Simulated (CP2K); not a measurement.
**PBE/TZV2P-MOLOPT-PBE0-GTH (core potential, ngrids 5) run of CH2ClF (SMILES FCCl)**

What is the energy change on altering one bond length of CH2ClF at PBE/TZV2P-MOLOPT-PBE0-GTH (core potential, ngrids 5)? 

Program for the calculation: CP2K 2026.2.

### 1 The structure to begin with

CH2ClF has 5 atoms, charge 0, and is taken as a singlet. SMILES: `FCCl`. Geometry: relaxed at GFN2-xTB.

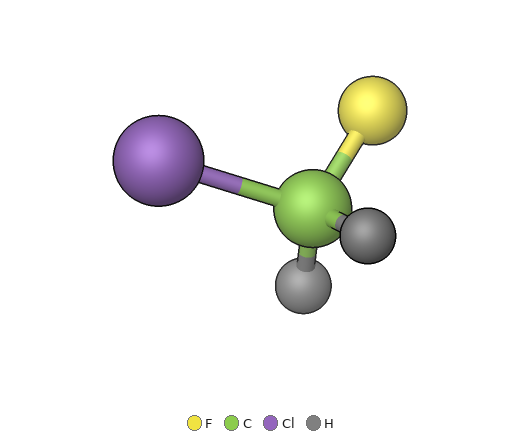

The structure, seen from a chosen angle (fluorine yellow, carbon green, chlorine purple, hydrogen grey).

### 2 Energy and one-electron properties at PBE/TZV2P-MOLOPT-PBE0-GTH (core potential, ngrids 5)

File molecule.xyz:

```xyz
5

F     -0.961430     0.555620     0.759570
C      0.089310     0.086110     0.053530
Cl    -0.435760    -1.243020    -1.003820
H      0.832390    -0.297250     0.758420
H      0.475490     0.898550    -0.567690
```

File run.inp:

```
&GLOBAL
    PROJECT_NAME run
    RUN_TYPE ENERGY_FORCE
    PRINT_LEVEL MEDIUM
&END GLOBAL

&FORCE_EVAL
    METHOD QS
    &DFT
        BASIS_SET_FILE_NAME BASIS_MOLOPT_UZH
        POTENTIAL_FILE_NAME POTENTIAL_UZH
        # Quickstep
        &QS
            METHOD GPW
            EPS_DEFAULT 1.0E-10
        &END QS
        # plane-wave cutoff in Ry
        &MGRID
            CUTOFF 500
            REL_CUTOFF 60
            NGRIDS 5
        &END MGRID
        # cluster boundary conditions
        &POISSON
            PERIODIC NONE
            POISSON_SOLVER MULTIPOLE
        &END POISSON
        # SCF settings
        &SCF
            SCF_GUESS ATOMIC
            EPS_SCF 1.0E-06
            MAX_SCF 80
            ADDED_MOS 10
            &DIAGONALIZATION
                ALGORITHM STANDARD
            &END DIAGONALIZATION
            &MIXING
                METHOD DIRECT_P_MIXING
                ALPHA 0.4
            &END MIXING
        &END SCF
        &XC
            &XC_FUNCTIONAL PBE
            &END XC_FUNCTIONAL
        &END XC
        &PRINT
            &MOMENTS
                PERIODIC F
                REFERENCE COM
                MAX_MOMENT 2
            &END MOMENTS
            &MO ON
                ENERGIES T
                OCCUPATION_NUMBERS T
                NDIGITS 6
                &EACH
                    QS_SCF 0
                &END EACH
                ADD_LAST NUMERIC
            &END MO
            &HIRSHFELD ON
                SHAPE_FUNCTION DENSITY
            &END HIRSHFELD
            &VORONOI ON
                FILENAME =voronoi.txt
            &END VORONOI
            &EEQ_CHARGES ON
            &END EEQ_CHARGES
        &END PRINT
    &END DFT
    &SUBSYS
        &CELL
            ABC 8.8 9.1 8.8
            PERIODIC NONE
        &END CELL
        &TOPOLOGY
            COORD_FILE_NAME molecule.xyz
            COORD_FILE_FORMAT XYZ
            &CENTER_COORDINATES
            &END CENTER_COORDINATES
        &END TOPOLOGY
        &KIND F
            BASIS_SET TZV2P-MOLOPT-PBE0-GTH-q7
            POTENTIAL GTH-PBE-q7
        &END KIND
        &KIND C
            BASIS_SET TZV2P-MOLOPT-PBE0-GTH-q4
            POTENTIAL GTH-PBE-q4
        &END KIND
        &KIND Cl
            BASIS_SET TZV2P-MOLOPT-PBE0-GTH-q7
            POTENTIAL GTH-PBE-q7
        &END KIND
        &KIND H
            BASIS_SET TZV2P-MOLOPT-PBE0-GTH-q1
            POTENTIAL GTH-PBE-q1
        &END KIND
    &END SUBSYS
    &PRINT
        &FORCES ON
        &END FORCES
    &END PRINT
&END FORCE_EVAL
```

On the command line:

```
OMP_NUM_THREADS=1 cp2k.psmp run.inp > run.out
```

What it wrote:

```text
CP2K| version string:                                       CP2K version 2026.2
[...]
 GLOBAL| Method name                                                        CP2K
[...]
 GLOBAL| Run type                                                   ENERGY_FORCE
[...]
 DFT| Spin restricted Kohn-Sham (RKS) calculation                            RKS
 DFT| Multiplicity                                                             1
[...]
 DFT| Charge                                                                   0
[...]
 FUNCTIONAL| PBE:
 QS| Method:                                                                 GPW
[...]
 QS| Density cutoff [a.u.]:                                                250.0
[...]
 QS| Relative density cutoff [a.u.]:                                        30.0
[...]
                             - Atoms:                                          5
[...]
                             - Spherical basis functions:                    115
[...]
 Number of electrons:                                                         20
[...]
     1 P_Mix/Diag. 0.40E+00    0.9     1.14660849       -46.0217789124 -4.60E+01
[...]
    13 DIIS/Diag.  0.81E-06    1.0     0.00000066       -46.0992811584 -1.53E-11
  *** SCF run converged in    13 steps ***
[...]
  Overlap energy of the core charge distribution:               0.00000059100928
  Self energy of the core charge distribution:               -114.19927852628750
  Core Hamiltonian energy:                                     30.99195440481547
  Hartree energy:                                              47.12476387883791
  Exchange-correlation energy:                                -10.01672150679948
  Total energy:                                               -46.09928115842433
[...]
                     Mulliken Population Analysis
 #  Atom  Element  Kind  Atomic population                           Net charge
       1     F        1          7.184296                             -0.184296
       2     C        2          3.784362                              0.215638
       3     Cl       3          7.195758                             -0.195758
       4     H        4          0.917727                              0.082273
       5     H        4          0.917857                              0.082143
 # Total charge                             20.000000                 -0.000000
[...]
  Dipole moment [Debye]
    X=  0.1583899E+01 Y=  0.6400110E+00 Z=  0.1521478E+00  Total=      1.7150796
  Quadrupole moment [Debye*Angstrom]
[...]
 ENERGY| Total FORCE_EVAL ( QS ) energy [hartree]            -46.099281158424965
 FORCES| Atomic forces [hartree/bohr]
 FORCES|   Atom     x               y               z               |f|
 FORCES|      1 -1.54274124E-02  7.38867364E-03  1.25727859E-02   2.12290484E-02
 FORCES|      2  1.20154671E-02 -2.65435674E-03 -5.23835596E-03   1.33737591E-02
 FORCES|      3  1.10822579E-03 -2.79463030E-03 -2.87039317E-03   4.15659475E-03
 FORCES|      4  2.80063773E-03 -2.29387188E-03 -1.25632201E-03   3.83194010E-03
 FORCES|      5  2.41760503E-03 -6.01152834E-04 -3.06291339E-03   3.94811819E-03
 FORCES| Sum     2.91452334E-03 -9.55338111E-04  1.44801353E-04
 FORCES| Total atomic force                                       3.07051863E-03
[...]
```

Run time: 16 s. Hardware: 1 thread of Arm Neoverse V2, shared host; peak memory 0.78 GiB.

Atomic charges (e):

| atom | Mulliken | Hirshfeld |
| --- | --- | --- |
| F1 | -0.184 | -0.095 |
| C2 | +0.216 | +0.040 |
| Cl3 | -0.196 | -0.061 |
| H4 | +0.082 | +0.058 |
| H5 | +0.082 | +0.058 |

### 3 The distorted shape

File molecule.xyz:

```xyz
5

F     -1.221518     0.689801     0.512849
C     -0.170778     0.220291    -0.193191
Cl    -0.695848    -1.108839    -1.250541
H      0.832390    -0.297250     0.758420
H      0.215402     1.032731    -0.814411
```

File job.inp:

```
&GLOBAL
    PROJECT_NAME job
    RUN_TYPE ENERGY_FORCE
    PRINT_LEVEL MEDIUM
&END GLOBAL

&FORCE_EVAL
    METHOD QS
    &DFT
        BASIS_SET_FILE_NAME BASIS_MOLOPT_UZH
        POTENTIAL_FILE_NAME POTENTIAL_UZH
        &QS
            METHOD GPW
            EPS_DEFAULT 1.0E-10
        &END QS
        &MGRID
            CUTOFF 500
            REL_CUTOFF 60
            NGRIDS 5
        &END MGRID
        &POISSON
            PERIODIC NONE
            POISSON_SOLVER MULTIPOLE
        &END POISSON
        &SCF
            SCF_GUESS ATOMIC
            EPS_SCF 1.0E-06
            MAX_SCF 80
            ADDED_MOS 10
            &DIAGONALIZATION
                ALGORITHM STANDARD
            &END DIAGONALIZATION
            &MIXING
                METHOD DIRECT_P_MIXING
                ALPHA 0.4
            &END MIXING
        &END SCF
        &XC
            &XC_FUNCTIONAL PBE
            &END XC_FUNCTIONAL
        &END XC
        &PRINT
            &MOMENTS
                PERIODIC F
                REFERENCE COM
                MAX_MOMENT 2
            &END MOMENTS
            &MO ON
                ENERGIES T
                OCCUPATION_NUMBERS T
                NDIGITS 6
                &EACH
                    QS_SCF 0
                &END EACH
                ADD_LAST NUMERIC
            &END MO
            &HIRSHFELD ON
                SHAPE_FUNCTION DENSITY
            &END HIRSHFELD
            &VORONOI ON
                FILENAME =voronoi.txt
            &END VORONOI
            &EEQ_CHARGES ON
            &END EEQ_CHARGES
        &END PRINT
    &END DFT
    &SUBSYS
        &CELL
            ABC 9.1 9.1 9
            PERIODIC NONE
        &END CELL
        &TOPOLOGY
            COORD_FILE_NAME molecule.xyz
            COORD_FILE_FORMAT XYZ
            &CENTER_COORDINATES
            &END CENTER_COORDINATES
        &END TOPOLOGY
        &KIND F
            BASIS_SET TZV2P-MOLOPT-PBE0-GTH-q7
            POTENTIAL GTH-PBE-q7
        &END KIND
        &KIND C
            BASIS_SET TZV2P-MOLOPT-PBE0-GTH-q4
            POTENTIAL GTH-PBE-q4
        &END KIND
        &KIND Cl
            BASIS_SET TZV2P-MOLOPT-PBE0-GTH-q7
            POTENTIAL GTH-PBE-q7
        &END KIND
        &KIND H
            BASIS_SET TZV2P-MOLOPT-PBE0-GTH-q1
            POTENTIAL GTH-PBE-q1
        &END KIND
    &END SUBSYS
    &PRINT
        &FORCES ON
        &END FORCES
    &END PRINT
&END FORCE_EVAL
```

On the command line:

```
OMP_NUM_THREADS=1 cp2k.psmp -i job.inp > job.out 2>&1
```

What it wrote (excerpt; [...] marks lines left out):

```text
CP2K| version string:                                       CP2K version 2026.2
[...]
 GLOBAL| Method name                                                        CP2K
[...]
 GLOBAL| Run type                                                   ENERGY_FORCE
[...]
 DFT| Spin restricted Kohn-Sham (RKS) calculation                            RKS
 DFT| Multiplicity                                                             1
[...]
 DFT| Charge                                                                   0
[...]
 FUNCTIONAL| PBE:
 QS| Method:                                                                 GPW
[...]
 QS| Density cutoff [a.u.]:                                                250.0
[...]
 QS| Relative density cutoff [a.u.]:                                        30.0
[...]
                             - Atoms:                                          5
[...]
                             - Spherical basis functions:                    115
[...]
 Number of electrons:                                                         20
[...]
     1 P_Mix/Diag. 0.40E+00    1.1     1.09127204       -45.9661410465 -4.60E+01
[...]
    13 DIIS/Diag.  0.66E-06    1.1     0.00000027       -46.0562718413 -5.14E-12
  *** SCF run converged in    13 steps ***
[...]
  Overlap energy of the core charge distribution:               0.00000029932009
  Self energy of the core charge distribution:               -114.19927852628750
  Core Hamiltonian energy:                                     30.70754132647037
  Hartree energy:                                              47.34718144289222
  Exchange-correlation energy:                                 -9.91171638369939
  Total energy:                                               -46.05627184130421
[...]
                     Mulliken Population Analysis
 #  Atom  Element  Kind  Atomic population                           Net charge
       1     F        1          7.157890                             -0.157890
       2     C        2          3.836102                              0.163898
       3     Cl       3          7.171570                             -0.171570
       4     H        4          0.935835                              0.064165
[...]
  Dipole moment [Debye]
    X=  0.1293187E+01 Y=  0.6504611E+00 Z= -0.4260409E-01  Total=      1.4481873
  Quadrupole moment [Debye*Angstrom]
[...]
 ENERGY| Total FORCE_EVAL ( QS ) energy [hartree]            -46.056271841304209
[...]
```

It took 17 s on 1 thread of Arm Neoverse V2, shared host; peak memory 0.83 GiB.

Atomic charges (e):

| atom | Mulliken | Hirshfeld |
| --- | --- | --- |
| F1 | -0.158 | -0.090 |
| C2 | +0.164 | +0.053 |
| Cl3 | -0.172 | -0.058 |
| H4 | +0.064 | +0.038 |
| H5 | +0.101 | +0.057 |

### 4 Outcome

At PBE/TZV2P-MOLOPT-PBE0-GTH (core potential, ngrids 5):

```
                                                         quantity         value
                                        first shape: total energy  -46.09928 Eh
                                       first shape: dipole moment        1.72 D
                                         first shape: HOMO energy      -7.36 eV
                                         first shape: LUMO energy      -0.52 eV
                                       first shape: HOMO–LUMO gap       6.83 eV
                                    distorted shape: total energy  -46.05627 Eh
                                   distorted shape: dipole moment        1.45 D
                                     distorted shape: HOMO energy      -7.22 eV
                                     distorted shape: LUMO energy      -1.01 eV
                                   distorted shape: HOMO–LUMO gap       6.21 eV
                        distorted shape: largest force on an atom    4.327 eV/Å
energy change with the C2–H4 bond stretched from 1.094 to 1.476 Å      1.170 eV
```

In words: With the C2–H4 bond stretched from 1.094 to 1.476 Å the energy rises by 1.17 eV (27 kcal/mol). The first shape isn't relaxed at this level, so the change isn't measured from a minimum.
